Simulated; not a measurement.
**Run report: GeH₃ClO₂F₂, molecular dynamics (part 1 of 3)**

- system: GeH₃ClO₂F₂
- method: RKS PBE0/def2-SVP

It belongs to a series of runs on one base structure; here: dynamics from the highest image of the converged band. Figures and captions count atoms from 1; the log counts them from 0 in places.

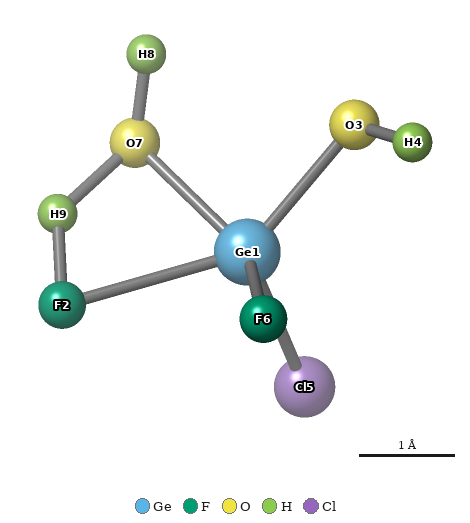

The input geometry (ball-and-stick view, seen at a tilt; atoms are numbered from 1 in the order of the input). Sticks mark near contacts. Bond lengths as drawn: Cl–Ge 2.12 Å, F–Ge 1.73 to 2.03 Å, F–H 1.13 Å, Ge–O 1.77 to 1.89 Å and H–O 0.97 to 1.22 Å.

Results in brief

- outcome: finished
- mean temperature over the second half: 568 K
- trajectory: 200 steps, 100 fs
- ensemble: nve
- temperature in the input: 300.0 K
- time step: 0.5 fs
- potential energy (last step): −78581.7006 eV
- mean-field energy (last step): −78581.7006 eV
- largest force (length of the vector) (last step): 3.041 eV/Å
- hardware: 4 threads of Intel Xeon @ 2.50GHz (Skylake/Cascade Lake), 32 GiB of memory available, shared host
- wall time: 8.8 min (CPU time 32 min)
- peak memory: 0.37 GiB

Remarks

So short a trajectory is not equilibrated.

The input
```yaml
crystal:
  periodic: [false, false, false]
  atoms:
    - { symbol: Ge, position_ang: [0.202991, 0.278647, 0.018812] }
    - { symbol: F, position_ang: [-0.710225, 0.41833, 1.832004] }
    - { symbol: O, position_ang: [1.755154, 0.012894, -0.778764] }
    - { symbol: H, position_ang: [1.766426, -0.839525, -1.231564] }
    - { symbol: Cl, position_ang: [-1.200784, 1.366158, -1.134645] }
    - { symbol: F, position_ang: [-0.298802, -1.380521, 0.090698] }
    - { symbol: O, position_ang: [1.001063, 1.574373, 1.141979] }
    - { symbol: H, position_ang: [1.955176, 1.453083, 1.241723] }
    - { symbol: H, position_ang: [0.1597, 1.135463, 1.910259] }
basis:
  gaussian: { orbitals: def2-SVP }
hamiltonian:
  xc: pbe0
md:
  timestep: 0.5
  n_steps: 200
  ensemble: nve
  temperature: 300.0
  initial_velocities: maxwell_boltzmann
  seed: 9220
```

Launched with:
```bash
dft run input.yaml --threads 4 --pin off --max-ram 5120MiB --backend cpu --events-out ev --progress --plain --runs-dir out
```

What the program printed
```
Engine: dft, x86_64-unknown-linux-gnu
Functional definition: PBE0
  parameter a = 0.25
  parameter kappa = 0.804
  parameter beta = 0.06672455060314922
  exchange = (1 - a)*pbe_x(kappa = kappa, mu = beta*pi^2/3) + a*exact_x
  correlation = pbe_c(beta = beta)
1228 factors; integrals over basis functions are off by at most 2.8e-4 eV
mean field evaluation 1: about -78573.3020 eV, gradient 7.1e1 eV
mean field evaluation 2: about -78562.3617 eV, gradient 1.1e2 eV
mean field evaluation 4: about -78581.5054 eV, gradient 4.0e0 eV
mean field evaluation 8: about -78581.5491 eV, gradient 1.0e-1 eV
mean field evaluation 16: about -78581.5491 eV, gradient 2.3e-5 eV
mean field -78581.54913618 eV, -2887.8186662676 hartree, gradient 2.3e-5 eV, S^2 0.000000; 0 other end points of the search recorded, 0 dependent functions left out
the calculation of the forces begins
reference -78581.54915839 eV, -2887.8186670838 hartree; 43, 43 occupied and 78, 78 virtual orbitals, 1228 factors
md step     0: t =     0.00 fs  T =   300.0 K  F+E_penalty+E_count = -78581.54913618 eV  E_kin = 0.271446 eV  conserved = -78581.27769018 eV  (27 SCF iters)
these checks for a lower state are left out or cut short: starts, cluster_reference, orbital_swaps, neighbouring_geometries, increment
1228 factors; integrals over basis functions are off by at most 2.8e-4 eV
mean field -78581.54525317 eV, -2887.8185235695 hartree, gradient 1.3e-5 eV, S^2 0.000000; 0 other end points of the search recorded, 0 dependent functions left out
the calculation of the forces begins
reference -78581.54527540 eV, -2887.8185243865 hartree; 43, 43 occupied and 78, 78 virtual orbitals, 1228 factors
md step     1: t =     0.50 fs  T =   295.8 K  F+E_penalty+E_count = -78581.54525317 eV  E_kin = 0.267682 eV  conserved = -78581.27757092 eV  (31 SCF iters)
[... from here on the SCF iterations and repeated set-up lines of each step are left out, up to the last step ...]
md step     2: t =     1.00 fs  T =   285.1 K  F+E_penalty+E_count = -78581.53526615 eV  E_kin = 0.257935 eV  conserved = -78581.27733147 eV  (31 SCF iters)
md step     3: t =     1.50 fs  T =   271.6 K  F+E_penalty+E_count = -78581.52284362 eV  E_kin = 0.245758 eV  conserved = -78581.27708580 eV  (31 SCF iters)
md step     4: t =     2.00 fs  T =   259.6 K  F+E_penalty+E_count = -78581.51181996 eV  E_kin = 0.234895 eV  conserved = -78581.27692531 eV  (31 SCF iters)
md step     5: t =     2.50 fs  T =   251.8 K  F+E_penalty+E_count = -78581.50472522 eV  E_kin = 0.227826 eV  conserved = -78581.27689916 eV  (31 SCF iters)
md step     6: t =     3.00 fs  T =   248.6 K  F+E_penalty+E_count = -78581.50197301 eV  E_kin = 0.224961 eV  conserved = -78581.27701175 eV  (32 SCF iters)
md step     7: t =     3.50 fs  T =   248.2 K  F+E_penalty+E_count = -78581.50178895 eV  E_kin = 0.224567 eV  conserved = -78581.27722213 eV  (32 SCF iters)
md step     8: t =     4.00 fs  T =   247.0 K  F+E_penalty+E_count = -78581.50089611 eV  E_kin = 0.223453 eV  conserved = -78581.27744356 eV  (32 SCF iters)
md step     9: t =     4.50 fs  T =   241.3 K  F+E_penalty+E_count = -78581.49592051 eV  E_kin = 0.218361 eV  conserved = -78581.27755991 eV  (31 SCF iters)
md step    10: t =     5.00 fs  T =   229.6 K  F+E_penalty+E_count = -78581.48521075 eV  E_kin = 0.207738 eV  conserved = -78581.27747280 eV  (32 SCF iters)
md step    11: t =     5.50 fs  T =   213.4 K  F+E_penalty+E_count = -78581.47027296 eV  E_kin = 0.193089 eV  conserved = -78581.27718401 eV  (32 SCF iters)
md step    12: t =     6.00 fs  T =   197.6 K  F+E_penalty+E_count = -78581.45563696 eV  E_kin = 0.178796 eV  conserved = -78581.27684083 eV  (32 SCF iters)
md step    13: t =     6.50 fs  T =   187.8 K  F+E_penalty+E_count = -78581.44655930 eV  E_kin = 0.169893 eV  conserved = -78581.27666649 eV  (31 SCF iters)
md step    14: t =     7.00 fs  T =   186.7 K  F+E_penalty+E_count = -78581.44569063 eV  E_kin = 0.168905 eV  conserved = -78581.27678576 eV  (32 SCF iters)
md step    15: t =     7.50 fs  T =   192.4 K  F+E_penalty+E_count = -78581.45124379 eV  E_kin = 0.174130 eV  conserved = -78581.27711381 eV  (32 SCF iters)
md step    16: t =     8.00 fs  T =   199.8 K  F+E_penalty+E_count = -78581.45824122 eV  E_kin = 0.180805 eV  conserved = -78581.27743587 eV  (31 SCF iters)
md step    17: t =     8.50 fs  T =   203.5 K  F+E_penalty+E_count = -78581.46171803 eV  E_kin = 0.184135 eV  conserved = -78581.27758292 eV  (28 SCF iters)
md step    18: t =     9.00 fs  T =   200.9 K  F+E_penalty+E_count = -78581.45933352 eV  E_kin = 0.181806 eV  conserved = -78581.27752759 eV  (31 SCF iters)
md step    19: t =     9.50 fs  T =   192.9 K  F+E_penalty+E_count = -78581.45192317 eV  E_kin = 0.174576 eV  conserved = -78581.27734696 eV  (32 SCF iters)
md step    20: t =    10.00 fs  T =   182.6 K  F+E_penalty+E_count = -78581.44238834 eV  E_kin = 0.165243 eV  conserved = -78581.27714486 eV  (31 SCF iters)
md step    21: t =    10.50 fs  T =   173.6 K  F+E_penalty+E_count = -78581.43408597 eV  E_kin = 0.157090 eV  conserved = -78581.27699593 eV  (32 SCF iters)
md step    22: t =    11.00 fs  T =   168.7 K  F+E_penalty+E_count = -78581.42958765 eV  E_kin = 0.152653 eV  conserved = -78581.27693453 eV  (31 SCF iters)
md step    23: t =    11.50 fs  T =   169.2 K  F+E_penalty+E_count = -78581.43004985 eV  E_kin = 0.153084 eV  conserved = -78581.27696619 eV  (31 SCF iters)
md step    24: t =    12.00 fs  T =   174.6 K  F+E_penalty+E_count = -78581.43507158 eV  E_kin = 0.157990 eV  conserved = -78581.27708156 eV  (31 SCF iters)
md step    25: t =    12.50 fs  T =   183.1 K  F+E_penalty+E_count = -78581.44288901 eV  E_kin = 0.165642 eV  conserved = -78581.27724675 eV  (32 SCF iters)
md step    26: t =    13.00 fs  T =   191.8 K  F+E_penalty+E_count = -78581.45098052 eV  E_kin = 0.173587 eV  conserved = -78581.27739360 eV  (31 SCF iters)
md step    27: t =    13.50 fs  T =   198.7 K  F+E_penalty+E_count = -78581.45718272 eV  E_kin = 0.179748 eV  conserved = -78581.27743489 eV  (31 SCF iters)
md step    28: t =    14.00 fs  T =   203.0 K  F+E_penalty+E_count = -78581.46099460 eV  E_kin = 0.183663 eV  conserved = -78581.27733192 eV  (31 SCF iters)
md step    29: t =    14.50 fs  T =   206.6 K  F+E_penalty+E_count = -78581.46405942 eV  E_kin = 0.186897 eV  conserved = -78581.27716235 eV  (32 SCF iters)
md step    30: t =    15.00 fs  T =   212.0 K  F+E_penalty+E_count = -78581.46892484 eV  E_kin = 0.191839 eV  conserved = -78581.27708583 eV  (31 SCF iters)
md step    31: t =    15.50 fs  T =   220.5 K  F+E_penalty+E_count = -78581.47668784 eV  E_kin = 0.199491 eV  conserved = -78581.27719667 eV  (31 SCF iters)
md step    32: t =    16.00 fs  T =   230.1 K  F+E_penalty+E_count = -78581.48564768 eV  E_kin = 0.208229 eV  conserved = -78581.27741881 eV  (32 SCF iters)
md step    33: t =    16.50 fs  T =   237.5 K  F+E_penalty+E_count = -78581.49243261 eV  E_kin = 0.214859 eV  conserved = -78581.27757404 eV  (31 SCF iters)
md step    34: t =    17.00 fs  T =   239.9 K  F+E_penalty+E_count = -78581.49464315 eV  E_kin = 0.217106 eV  conserved = -78581.27753696 eV  (32 SCF iters)
md step    35: t =    17.50 fs  T =   238.1 K  F+E_penalty+E_count = -78581.49275700 eV  E_kin = 0.215437 eV  conserved = -78581.27731992 eV  (28 SCF iters)
md step    36: t =    18.00 fs  T =   235.4 K  F+E_penalty+E_count = -78581.49002664 eV  E_kin = 0.212992 eV  conserved = -78581.27703507 eV  (31 SCF iters)
md step    37: t =    18.50 fs  T =   236.5 K  F+E_penalty+E_count = -78581.49081160 eV  E_kin = 0.213995 eV  conserved = -78581.27681665 eV  (31 SCF iters)
md step    38: t =    19.00 fs  T =   245.1 K  F+E_penalty+E_count = -78581.49849762 eV  E_kin = 0.221733 eV  conserved = -78581.27676436 eV  (31 SCF iters)
md step    39: t =    19.50 fs  T =   261.9 K  F+E_penalty+E_count = -78581.51391704 eV  E_kin = 0.236999 eV  conserved = -78581.27691822 eV  (31 SCF iters)
md step    40: t =    20.00 fs  T =   284.6 K  F+E_penalty+E_count = -78581.53472254 eV  E_kin = 0.257475 eV  conserved = -78581.27724750 eV  (32 SCF iters)
md step    41: t =    20.50 fs  T =   307.5 K  F+E_penalty+E_count = -78581.55590552 eV  E_kin = 0.278259 eV  conserved = -78581.27764629 eV  (31 SCF iters)
md step    42: t =    21.00 fs  T =   324.4 K  F+E_penalty+E_count = -78581.57150942 eV  E_kin = 0.293564 eV  conserved = -78581.27794522 eV  (32 SCF iters)
md step    43: t =    21.50 fs  T =   330.8 K  F+E_penalty+E_count = -78581.57728220 eV  E_kin = 0.299316 eV  conserved = -78581.27796630 eV  (32 SCF iters)
md step    44: t =    22.00 fs  T =   326.8 K  F+E_penalty+E_count = -78581.57333633 eV  E_kin = 0.295703 eV  conserved = -78581.27763375 eV  (31 SCF iters)
md step    45: t =    22.50 fs  T =   318.4 K  F+E_penalty+E_count = -78581.56513603 eV  E_kin = 0.288055 eV  conserved = -78581.27708092 eV  (31 SCF iters)
md step    46: t =    23.00 fs  T =   314.6 K  F+E_penalty+E_count = -78581.56131832 eV  E_kin = 0.284687 eV  conserved = -78581.27663088 eV  (31 SCF iters)
md step    47: t =    23.50 fs  T =   322.9 K  F+E_penalty+E_count = -78581.56879269 eV  E_kin = 0.292205 eV  conserved = -78581.27658768 eV  (31 SCF iters)
md step    48: t =    24.00 fs  T =   344.0 K  F+E_penalty+E_count = -78581.58821131 eV  E_kin = 0.311217 eV  conserved = -78581.27699459 eV  (31 SCF iters)
md step    49: t =    24.50 fs  T =   371.0 K  F+E_penalty+E_count = -78581.61332562 eV  E_kin = 0.335730 eV  conserved = -78581.27759525 eV  (31 SCF iters)
md step    50: t =    25.00 fs  T =   394.3 K  F+E_penalty+E_count = -78581.63479686 eV  E_kin = 0.356758 eV  conserved = -78581.27803901 eV  (31 SCF iters)
md step    51: t =    25.50 fs  T =   406.0 K  F+E_penalty+E_count = -78581.64549782 eV  E_kin = 0.367375 eV  conserved = -78581.27812269 eV  (31 SCF iters)
md step    52: t =    26.00 fs  T =   404.4 K  F+E_penalty+E_count = -78581.64375099 eV  E_kin = 0.365886 eV  conserved = -78581.27786513 eV  (31 SCF iters)
md step    53: t =    26.50 fs  T =   393.2 K  F+E_penalty+E_count = -78581.63323148 eV  E_kin = 0.355804 eV  conserved = -78581.27742767 eV  (27 SCF iters)
md step    54: t =    27.00 fs  T =   379.7 K  F+E_penalty+E_count = -78581.62058634 eV  E_kin = 0.343588 eV  conserved = -78581.27699809 eV  (31 SCF iters)
md step    55: t =    27.50 fs  T =   371.1 K  F+E_penalty+E_count = -78581.61249778 eV  E_kin = 0.335778 eV  conserved = -78581.27672007 eV  (31 SCF iters)
md step    56: t =    28.00 fs  T =   372.1 K  F+E_penalty+E_count = -78581.61334531 eV  E_kin = 0.336672 eV  conserved = -78581.27667293 eV  (31 SCF iters)
md step    57: t =    28.50 fs  T =   383.5 K  F+E_penalty+E_count = -78581.62388005 eV  E_kin = 0.347007 eV  conserved = -78581.27687295 eV  (31 SCF iters)
md step    58: t =    29.00 fs  T =   401.9 K  F+E_penalty+E_count = -78581.64095702 eV  E_kin = 0.363684 eV  conserved = -78581.27727257 eV  (31 SCF iters)
md step    59: t =    29.50 fs  T =   420.6 K  F+E_penalty+E_count = -78581.65835127 eV  E_kin = 0.380599 eV  conserved = -78581.27775242 eV  (31 SCF iters)
md step    60: t =    30.00 fs  T =   431.7 K  F+E_penalty+E_count = -78581.66873323 eV  E_kin = 0.390609 eV  conserved = -78581.27812452 eV  (31 SCF iters)
md step    61: t =    30.50 fs  T =   429.3 K  F+E_penalty+E_count = -78581.66665868 eV  E_kin = 0.388478 eV  conserved = -78581.27818085 eV  (31 SCF iters)
md step    62: t =    31.00 fs  T =   413.2 K  F+E_penalty+E_count = -78581.65171078 eV  E_kin = 0.373898 eV  conserved = -78581.27781283 eV  (31 SCF iters)
md step    63: t =    31.50 fs  T =   389.9 K  F+E_penalty+E_count = -78581.62994825 eV  E_kin = 0.352797 eV  conserved = -78581.27715104 eV  (31 SCF iters)
md step    64: t =    32.00 fs  T =   370.4 K  F+E_penalty+E_count = -78581.61169597 eV  E_kin = 0.335123 eV  conserved = -78581.27657287 eV  (31 SCF iters)
md step    65: t =    32.50 fs  T =   364.0 K  F+E_penalty+E_count = -78581.60579065 eV  E_kin = 0.329325 eV  conserved = -78581.27646564 eV  (31 SCF iters)
md step    66: t =    33.00 fs  T =   372.4 K  F+E_penalty+E_count = -78581.61386390 eV  E_kin = 0.336963 eV  conserved = -78581.27690126 eV  (31 SCF iters)
md step    67: t =    33.50 fs  T =   388.7 K  F+E_penalty+E_count = -78581.62930475 eV  E_kin = 0.351736 eV  conserved = -78581.27756841 eV  (31 SCF iters)
md step    68: t =    34.00 fs  T =   402.1 K  F+E_penalty+E_count = -78581.64184308 eV  E_kin = 0.363798 eV  conserved = -78581.27804501 eV  (31 SCF iters)
md step    69: t =    34.50 fs  T =   404.3 K  F+E_penalty+E_count = -78581.64389401 eV  E_kin = 0.365789 eV  conserved = -78581.27810501 eV  (31 SCF iters)
md step    70: t =    35.00 fs  T =   393.8 K  F+E_penalty+E_count = -78581.63415391 eV  E_kin = 0.356360 eV  conserved = -78581.27779353 eV  (30 SCF iters)
md step    71: t =    35.50 fs  T =   375.6 K  F+E_penalty+E_count = -78581.61713251 eV  E_kin = 0.339823 eV  conserved = -78581.27730910 eV  (28 SCF iters)
md step    72: t =    36.00 fs  T =   357.4 K  F+E_penalty+E_count = -78581.60021066 eV  E_kin = 0.323349 eV  conserved = -78581.27686160 eV  (31 SCF iters)
md step    73: t =    36.50 fs  T =   346.8 K  F+E_penalty+E_count = -78581.59035304 eV  E_kin = 0.313756 eV  conserved = -78581.27659726 eV  (31 SCF iters)
md step    74: t =    37.00 fs  T =   348.3 K  F+E_penalty+E_count = -78581.59171408 eV  E_kin = 0.315128 eV  conserved = -78581.27658561 eV  (24 SCF iters)
md step    75: t =    37.50 fs  T =   362.1 K  F+E_penalty+E_count = -78581.60447324 eV  E_kin = 0.327650 eV  conserved = -78581.27682359 eV  (31 SCF iters)
md step    76: t =    38.00 fs  T =   384.2 K  F+E_penalty+E_count = -78581.62488142 eV  E_kin = 0.347642 eV  conserved = -78581.27723902 eV  (31 SCF iters)
md step    77: t =    38.50 fs  T =   407.6 K  F+E_penalty+E_count = -78581.64647394 eV  E_kin = 0.368784 eV  conserved = -78581.27769018 eV  (31 SCF iters)
md step    78: t =    39.00 fs  T =   424.8 K  F+E_penalty+E_count = -78581.66237765 eV  E_kin = 0.384389 eV  conserved = -78581.27798910 eV  (31 SCF iters)
md step    79: t =    39.50 fs  T =   431.4 K  F+E_penalty+E_count = -78581.66826545 eV  E_kin = 0.390294 eV  conserved = -78581.27797108 eV  (31 SCF iters)
md step    80: t =    40.00 fs  T =   427.9 K  F+E_penalty+E_count = -78581.66481867 eV  E_kin = 0.387216 eV  conserved = -78581.27760247 eV  (32 SCF iters)
md step    81: t =    40.50 fs  T =   421.1 K  F+E_penalty+E_count = -78581.65807544 eV  E_kin = 0.381021 eV  conserved = -78581.27705447 eV  (31 SCF iters)
md step    82: t =    41.00 fs  T =   420.0 K  F+E_penalty+E_count = -78581.65666880 eV  E_kin = 0.380022 eV  conserved = -78581.27664663 eV  (31 SCF iters)
md step    83: t =    41.50 fs  T =   431.3 K  F+E_penalty+E_count = -78581.66692047 eV  E_kin = 0.390270 eV  conserved = -78581.27665060 eV  (31 SCF iters)
md step    84: t =    42.00 fs  T =   455.0 K  F+E_penalty+E_count = -78581.68877057 eV  E_kin = 0.411688 eV  conserved = -78581.27708238 eV  (31 SCF iters)
md step    85: t =    42.50 fs  T =   484.0 K  F+E_penalty+E_count = -78581.71558241 eV  E_kin = 0.437911 eV  conserved = -78581.27767144 eV  (31 SCF iters)
```
